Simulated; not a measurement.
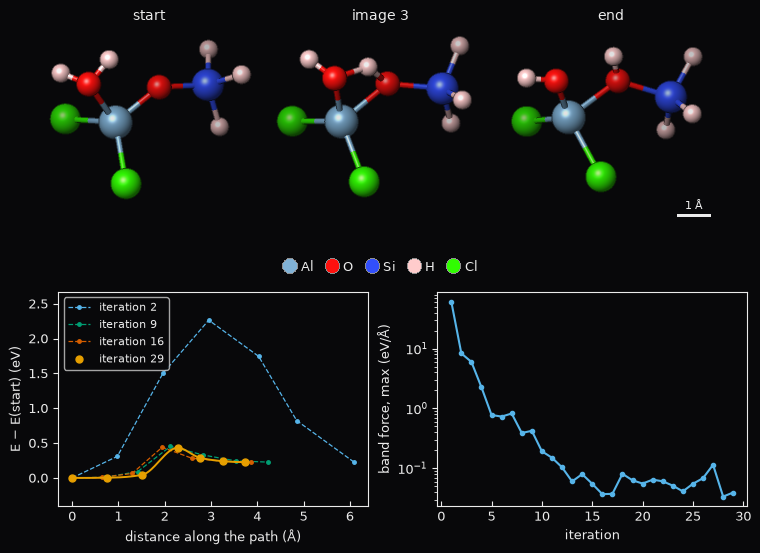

A nudged-elastic-band calculation for AlSiH₅O₂Cl₂. Images are numbered from 0 (start) to 6 (end). The plot follows the band through its iterations. A ball-and-stick model, seen at a tilt.

The calculation used an electronic-structure code, RKS PBE-D4/6-31G*. Settings: 5 movable images; climbing image; force threshold 0.05 eV/Å; iteration limit 60; starting path through a guess of the saddle point.

Question: Did the band converge, and can the barrier be trusted?

Answer: The result is final at these settings. The band converged in 29 iterations. The largest component of the band force went from 61 to 0.039 eV/Å. The climbing image converged on the top of the path. Its vibrational analysis gives one imaginary mode (848i cm⁻¹), as a transition state must have. The first iteration put the highest image at 8.73 eV. The energy climbs by 0.43 eV to image 3 and then falls by 0.21 eV, so the end point sits at +0.23 eV.

Cost: 3.5 min on 4 threads of Arm Neoverse V2 (shared host), peak memory 0.18 GiB.
